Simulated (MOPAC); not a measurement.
**CH6ClNSi2 (SMILES [SiH3]/N=C(\[SiH3])Cl): a chain of runs**

Wanted: a geometry optimisation (singlet CH6ClNSi2, MNDOD), then a geometry optimisation (singlet CH6ClNSi2, MNDOD), then a calculation of the kind “saddle” (singlet CH6ClNSi2, MNDOD), then a saddle-point search (singlet CH6ClNSi2, MNDOD), then vibrational wavenumbers (singlet CH6ClNSi2, MNDOD), then the intrinsic reaction coordinate (singlet CH6ClNSi2, MNDOD) of CH6ClNSi2. 

The results are computed with MOPAC 23.2.5.

8 further runs of the same task are left out: 1 that didn't finish, 7 set aside as unsound or not needed.

### 1 The molecule

The species is CH6ClNSi2 (11 atoms), meant as a singlet with charge 0. As SMILES, `[SiH3]/N=C(\[SiH3])Cl`. Geometry: a rough force-field guess. The run starts from this shape.

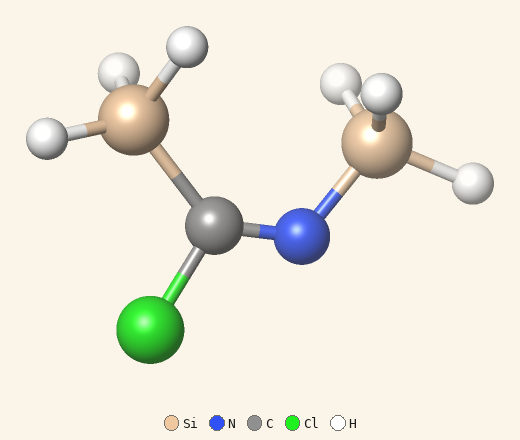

The structure, seen from a chosen angle (silicon light orange, nitrogen blue, carbon grey, chlorine green, hydrogen white).

### 2 A structure relaxation at MNDOD (run 1)

run.mop reads:

```
MNDOD CYCLES=200 GNORM=0.2 AUX(PRECISION=9) THREADS=1
optimise of CH6ClNSi2

Si    -1.649400 1     0.176700 1     0.863700 1
N     -0.403500 1     1.289200 1     0.465500 1
C      0.656600 1     0.930300 1    -0.144800 1
Si     1.356700 1    -0.735700 1    -0.781900 1
Cl     1.827700 1     2.208900 1    -0.413400 1
H     -2.823700 1     1.005900 1     1.426400 1
H     -2.079300 1    -0.461600 1    -0.392000 1
H     -1.150100 1    -0.765900 1     1.806000 1
H      0.991700 1    -1.823100 1     0.231500 1
H      2.751700 1    -0.776800 1    -1.010900 1
H      0.587100 1    -1.104900 1    -2.029500 1
```

Launch:

```
$ mopac run.mop
```

run.out (excerpt; [...] marks lines left out):

```text
MOPAC v23.2.5
MNDOD CALCULATION RESULTS
[...]
 *  GNORM      - EXIT WHEN GRADIENT NORM DROPS BELOW 0.200
[...]
           Empirical Formula: C H6 N Si2 Cl  =    11 atoms
      MOLECULAR POINT GROUP   :   C1
[...]
 CYCLE:     1 TIME:   0.012 TIME LEFT:  2.00D  GRAD.:   160.560 HEAT:  29.61172
[...]
 CYCLE:    89 TIME:   0.008 TIME LEFT:  2.00D  GRAD.:     0.156 HEAT:  7.995180
[...]
     SCF FIELD WAS ACHIEVED
[...]
          FINAL HEAT OF FORMATION =          7.99518 KCAL/MOL =      33.45183 KJ/MOL
          COSMO AREA              =        168.38 SQUARE ANGSTROMS
          COSMO VOLUME            =        166.71 CUBIC ANGSTROMS
          GRADIENT NORM           =          0.15603          =       0.04704 PER ATOM
          IONIZATION POTENTIAL    =         10.783733 EV
          HOMO LUMO ENERGIES (EV) =        -10.784 -0.407
          NO. OF FILLED LEVELS    =         15
          MOLECULAR WEIGHT        =        123.6891         POINT GROUP:  C1
[...]
                             CARTESIAN COORDINATES
   1   Si       -1.845724893     0.679757542     1.183627377
   2    N       -0.397576684     0.171145177     0.275242228
   3    C        0.706375298     0.485706038    -0.258906998
   4   Si        1.860439814    -0.743612698    -1.163554742
   5   Cl        1.283746245     2.181767053    -0.193696293
   6    H       -2.425329796     1.838818833     0.621865215
   7    H       -2.781361912    -0.374668859     1.121477673
   8    H       -1.494922293     0.921078469     2.529619101
   9    H        1.257985714    -2.012929562    -1.188939706
  10    H        3.075066846    -0.785579044    -0.455393952
  11    H        2.055394936    -0.263229592    -2.471156110
           Empirical Formula: C H6 N Si2 Cl  =    11 atoms
[...]
              NET ATOMIC CHARGES AND DIPOLE CONTRIBUTIONS
  ATOM NO.   TYPE          CHARGE      No. of ELECS.   s-Pop       p-Pop       d-Pop
    1         Si           1.234880        2.7651     0.96193     1.54823     0.25497
    2          N          -0.560809        5.5608     1.60864     3.95217
    3          C           0.048435        3.9516     1.34606     2.60550
    4         Si           1.172359        2.8276     0.99060     1.62504     0.21200
    5         Cl          -0.175091        7.1751     1.95407     5.17610     0.04492
    6          H          -0.301222        1.3012     1.30122
    7          H          -0.295826        1.2958     1.29583
    8          H          -0.298408        1.2984     1.29841
    9          H          -0.273374        1.2734     1.27337
   10          H          -0.275547        1.2755     1.27555
   11          H          -0.275396        1.2754     1.27540
 DIPOLE           X         Y         Z       TOTAL
 POINT-CHG.     0.847    -1.755    -0.857     2.129
 HYBRID        -0.221     0.573     0.246     0.661
 SUM            0.626    -1.183    -0.611     1.471
[...]
 * JOB ENDED NORMALLY *
[...]
```

Run time: 0.87 s. Hardware: 1 thread of Arm Neoverse N1, shared host.

The path in brief:

```
step  energy from the first frame kept (eV)  largest force (eV/Å)
   0                                 0.0000                4.2598
   4                                -0.6476                0.9173
   8                                -0.6968                0.3636
  12                                -0.7230                0.1721
  16                                -0.7438                0.1730
  20                                -0.7693                0.1750
  24                                -0.7926                0.1628
  28                                -0.8073                0.0745
  32                                -0.8145                0.1210
  36                                -0.8240                0.1351
  40                                -0.8345                0.1122
  44                                -0.8787                0.3158
  48                                -0.9205                0.1883
  52                                -0.9317                0.0707
  56                                -0.9338                0.0662
  60                                -0.9348                0.0253
  64                                -0.9349                0.0117
  68                                -0.9350                0.0110
  72                                -0.9352                0.0417
  76                                -0.9365                0.0327
  80                                -0.9372                0.0095
  84                                -0.9373                0.0130
  88                                -0.9374                0.0038
```

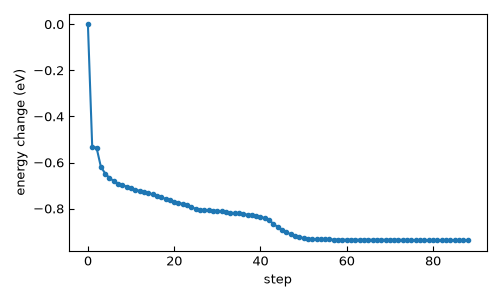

Energy along the run.

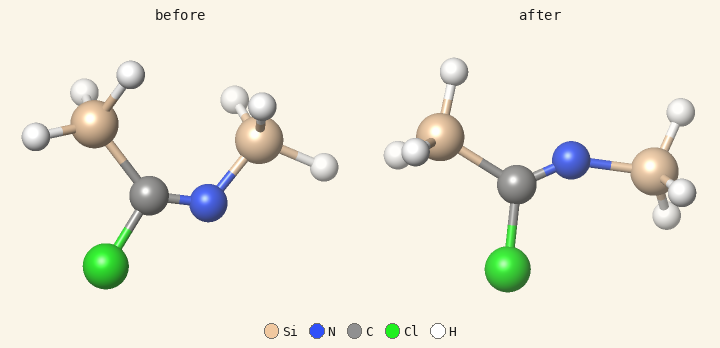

Before and after, at one scale.

After the run. Bond lengths: Si1–N2 1.784 Å, N2–C3 1.266 Å, C3–Si4 1.913 Å, C3–Cl5 1.793 Å, Si1–H6 1.412 Å, Si1–H7 1.411 Å, Si1–H8 1.412 Å, Si4–H9 1.405 Å, Si4–H10 1.407 Å, Si4–H11 1.407 Å. Some angles: Si1–N2–C3 148.4°, N2–C3–Si4 124.5°, N2–C3–Cl5 120.0°, Si4–C3–Cl5 115.5°, N2–Si1–H6 111.4°, N2–Si1–H7 107.6°, N2–Si1–H8 109.4°, C3–Si4–H9 109.3°, C3–Si4–H10 107.6°, C3–Si4–H11 107.7°.

### 3 Base: a structure relaxation at MNDOD (run 2)

run.mop, as its differences from that of step 2:

```diff
@@ -1,3 +1,3 @@
-MNDOD CYCLES=200 GNORM=0.2 AUX(PRECISION=9) THREADS=1
-optimise of CH6ClNSi2
+CYCLES=200 GNORM=0.2 MNDOD THREADS=1 AUX(PRECISION=6)
+job CH6ClNSi2
 
@@ -8,3 +8,3 @@
 Cl     1.827700 1     2.208900 1    -0.413400 1
-H     -2.823700 1     1.005900 1     1.426400 1
+H     -0.604850 1     2.309900 1     0.649651 1
 H     -2.079300 1    -0.461600 1    -0.392000 1
```

Launch:

```
$ mopac run.mop
```

run.out (excerpt; [...] marks lines left out):

```text
MOPAC v23.2.5
MNDOD CALCULATION RESULTS
[...]
 *  GNORM      - EXIT WHEN GRADIENT NORM DROPS BELOW 0.200
[...]
           Empirical Formula: C H6 N Si2 Cl  =    11 atoms
      MOLECULAR POINT GROUP   :   C1
[...]
 CYCLE:     1 TIME:   0.023 TIME LEFT:  2.00D  GRAD.:   264.383 HEAT:  101.0078
[...]
 CYCLE:    84 TIME:   0.008 TIME LEFT:  2.00D  GRAD.:     0.086 HEAT:  56.83029
[...]
     SCF FIELD WAS ACHIEVED
[...]
          FINAL HEAT OF FORMATION =         56.83029 KCAL/MOL =     237.77794 KJ/MOL
          COSMO AREA              =        162.58 SQUARE ANGSTROMS
          COSMO VOLUME            =        164.99 CUBIC ANGSTROMS
          GRADIENT NORM           =          0.08555          =       0.02580 PER ATOM
          IONIZATION POTENTIAL    =          7.472537 EV
          HOMO LUMO ENERGIES (EV) =         -7.473 -1.468
          NO. OF FILLED LEVELS    =         15
          MOLECULAR WEIGHT        =        123.6891         POINT GROUP:  C1
[...]
              NET ATOMIC CHARGES AND DIPOLE CONTRIBUTIONS
  ATOM NO.   TYPE          CHARGE      No. of ELECS.   s-Pop       p-Pop       d-Pop
    1         Si           0.444715        3.5553     1.40110     1.96557     0.18861
    2          N          -0.167943        5.1679     1.53825     3.62970
    3          C          -0.289268        4.2893     1.34744     2.94183
    4         Si           1.199331        2.8007     0.97647     1.60339     0.22081
    5         Cl          -0.037506        7.0375     1.94359     5.04500     0.04891
    6          H           0.185450        0.8146     0.81455
    7          H          -0.249816        1.2498     1.24982
    8          H          -0.242678        1.2427     1.24268
    9          H          -0.278430        1.2784     1.27843
   10          H          -0.284194        1.2842     1.28419
   11          H          -0.279661        1.2797     1.27966
 DIPOLE           X         Y         Z       TOTAL
 POINT-CHG.     0.725     1.076    -1.459     1.953
 HYBRID         0.035    -0.097     1.431     1.434
 SUM            0.759     0.980    -0.029     1.240
[...]
 * JOB ENDED NORMALLY *
[...]
```

Run time: 0.82 s. Hardware: 1 thread of Arm Neoverse N1, shared host.

Step by step:

```
step  energy from the first frame kept (eV)  largest force (eV/Å)
   0                                 0.0000                6.6827
   4                                -1.3854                1.6544
   8                                -1.6376                0.4208
  12                                -1.6581                0.1517
  16                                -1.6662                0.1288
  20                                -1.6955                0.2658
  24                                -1.7200                0.1402
  28                                -1.7370                0.2223
  32                                -1.7612                0.2360
  36                                -1.7794                0.1307
  40                                -1.8363                0.3586
  44                                -1.8934                0.3366
  48                                -1.9081                0.1509
  52                                -1.9123                0.0308
  56                                -1.9126                0.0150
  60                                -1.9130                0.0152
  64                                -1.9136                0.0319
  68                                -1.9144                0.0187
  72                                -1.9146                0.0181
  76                                -1.9151                0.0144
  80                                -1.9157                0.0249
  83                                -1.9157                0.0019
```

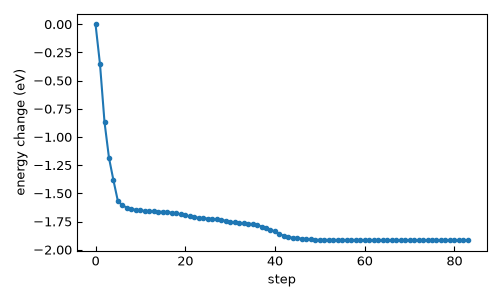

Energy along the run.

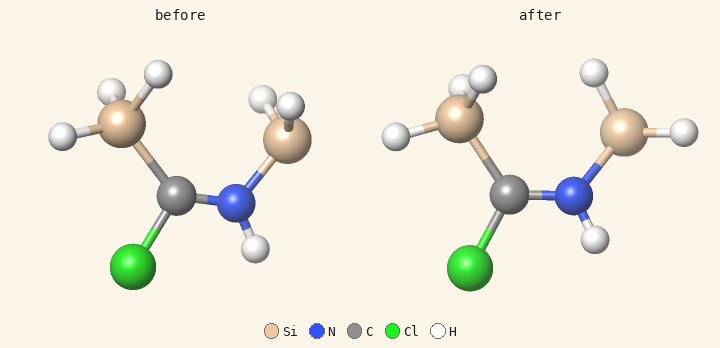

Before and after, at one scale.

After the run. Bond lengths: Si1–N2 1.858 Å, N2–C3 1.346 Å, C3–Si4 1.901 Å, C3–Cl5 1.749 Å, N2–H6 1.019 Å, Si1–H7 1.435 Å, Si1–H8 1.427 Å, Si4–H9 1.408 Å, Si4–H10 1.408 Å, Si4–H11 1.409 Å. Some angles: Si1–N2–C3 123.3°, N2–C3–Si4 124.7°, N2–C3–Cl5 117.1°, Si4–C3–Cl5 118.2°, Si1–N2–H6 113.8°, C3–N2–H6 117.0°, N2–Si1–H7 106.1°, N2–Si1–H8 107.5°, C3–Si4–H9 108.9°, C3–Si4–H10 107.7°.

### 4 A calculation of the kind “saddle” at MNDOD (run 3)

job.mop reads:

```
MNDOD XYZ SADDLE THREADS=1 AUX(PRECISION=6)
saddle of CH6ClNSi2

Si    -1.845725     0.679758     1.183627
N     -0.397577     0.171145     0.275242
C      0.706375     0.485706    -0.258907
Si     1.860440    -0.743613    -1.163555
Cl     1.283746     2.181767    -0.193696
H     -2.425330     1.838819     0.621865
H     -2.781362    -0.374669     1.121478
H     -1.494922     0.921078     2.529619
H      1.257986    -2.012930    -1.188940
H      3.075067    -0.785579    -0.455394
H      2.055395    -0.263230    -2.471156

Si    -1.780368     0.144142     0.647612
N     -0.205758     1.126762     0.724016
C      0.829617     0.928365    -0.112124
Si     1.306402    -0.751898    -0.863635
Cl     1.810892     2.320367    -0.508479
H     -0.324577     2.066694     1.099121
H     -1.390120    -1.214430     0.397919
H     -2.357790     0.157658     1.952868
H      1.323593    -1.720705     0.157485
H      2.591481    -0.621957    -1.424371
H      0.375788    -1.081156    -1.868742
```

Launch:

```
$ mopac job.mop
```

job.out (excerpt; [...] marks lines left out):

```text
MOPAC v23.2.5
MNDOD CALCULATION RESULTS
[...]
           Empirical Formula: C H6 N Si2 Cl  =    11 atoms
      MOLECULAR POINT GROUP   :   C1
[...]
 GRADIENT NORM       0.082400
[...]
 GRADIENT NORM       2.457588
[...]
 GRADIENT NORM      26.677383
[...]
     SCF FIELD WAS ACHIEVED
[...]
          FINAL HEAT OF FORMATION =         93.79488 KCAL/MOL =     392.43776 KJ/MOL
          COSMO AREA              =        162.57 SQUARE ANGSTROMS
          COSMO VOLUME            =        165.07 CUBIC ANGSTROMS
          GRADIENT NORM           =          8.60842          =       2.59554 PER ATOM
          IONIZATION POTENTIAL    =          8.023994 EV
          HOMO LUMO ENERGIES (EV) =         -8.024 -1.384
          NO. OF FILLED LEVELS    =         15
          MOLECULAR WEIGHT        =        123.6891         POINT GROUP:  C1
[...]
              NET ATOMIC CHARGES AND DIPOLE CONTRIBUTIONS
  ATOM NO.   TYPE          CHARGE      No. of ELECS.   s-Pop       p-Pop       d-Pop
    1         Si           0.742855        3.2571     1.21712     1.80473     0.23529
    2          N          -0.244377        5.2444     1.67087     3.57350
    3          C          -0.376581        4.3766     1.33258     3.04400
    4         Si           1.177664        2.8223     0.97656     1.62256     0.22322
    5         Cl          -0.062106        7.0621     1.94185     5.07084     0.04942
    6          H           0.112451        0.8875     0.88755
    7          H          -0.251661        1.2517     1.25166
    8          H          -0.227849        1.2278     1.22785
    9          H          -0.296023        1.2960     1.29602
   10          H          -0.277877        1.2779     1.27788
   11          H          -0.296496        1.2965     1.29650
 DIPOLE           X         Y         Z       TOTAL
 POINT-CHG.    -2.076     0.131    -0.262     2.096
 HYBRID        -0.491    -0.618     0.392     0.881
 SUM           -2.566    -0.487     0.130     2.615
[...]
 * JOB ENDED NORMALLY *
[...]
```

Wall time 12 s (1 thread of Arm Neoverse N1, shared host).

(Part 1 of 2 ends here.)
